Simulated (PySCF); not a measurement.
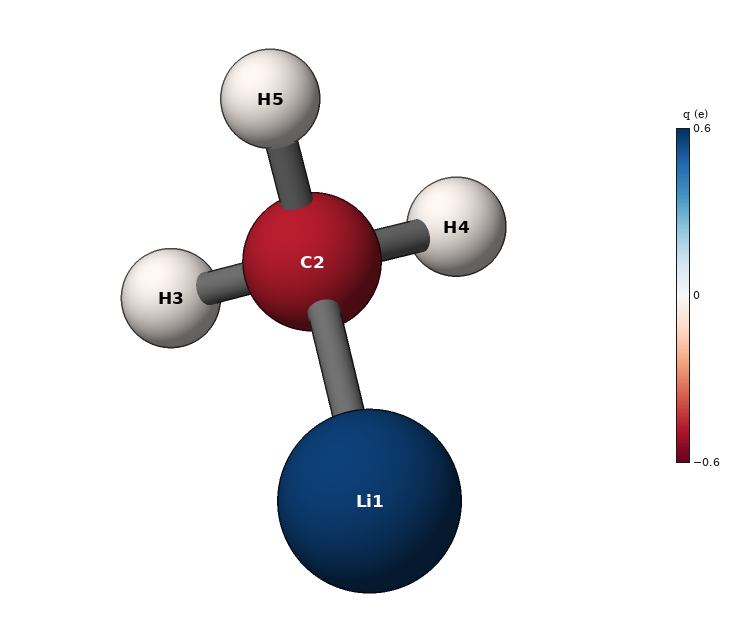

Atoms are coloured by their Hirshfeld charges. Computed geometry: PBE0-D3(BJ)/def2-SVP optimisation. No frequency run is at hand to confirm it as a minimum. Properties computed with PBE0/pcSseg-1 in chloroform (IEF-PCM) (PySCF 2.14.0).

List the Hirshfeld charges.

| atom | value (e) |
| --- | --- |
| Li1 | 0.57 |
| C2 | −0.47 |
| H3 | −0.03 |
| H4 | −0.03 |
| H5 | −0.03 |

The PBE0/pcSseg-1 NMR shielding run behind this (5 atoms in its input) took 5.4 s of wall time on one thread of Intel Xeon at 2.5 GHz, with a peak memory of 0.29 GiB. The host was shared with other jobs, which can slow a run.
